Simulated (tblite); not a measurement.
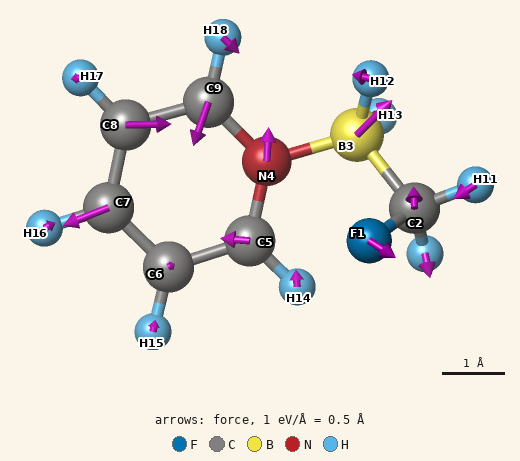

Starting geometry of C6H9BFN with the computed forces as purple arrows. A ball-and-stick model, seen face on.

Level of theory: GFN2-xTB geometry optimisation, gas phase (tblite 0.8.0). 

> What follows when this structure is relaxed?

It isn't relaxed: the largest force vector, on the B atom, is 1.74 eV/Å. The final displacements follow the starting forces only in part (cosine between the two patterns 0.46). The energy falls by 0.464 eV in 57 geometry steps. The F atom moves most after the best rigid fit: 0.28 Å. Largest moves by element: F 0.28 Å, H 0.19 Å, C 0.09 Å, B 0.04 Å, N 0.02 Å. Among the contacts that change: B–N 1.531 → 1.566 Å, C–N 1.361 → 1.331 Å, B–H 1.212 → 1.190 Å, C–H 1.114 → 1.094 Å. Among the angles between lasting bonds that change: C–B–H 102.8° → 112.1°, F–C–B 104.2° → 112.5°, N–C–H 123.1° → 115.9°. The run took 0.37 s on 1 thread of Arm Neoverse V1, on a shared host.
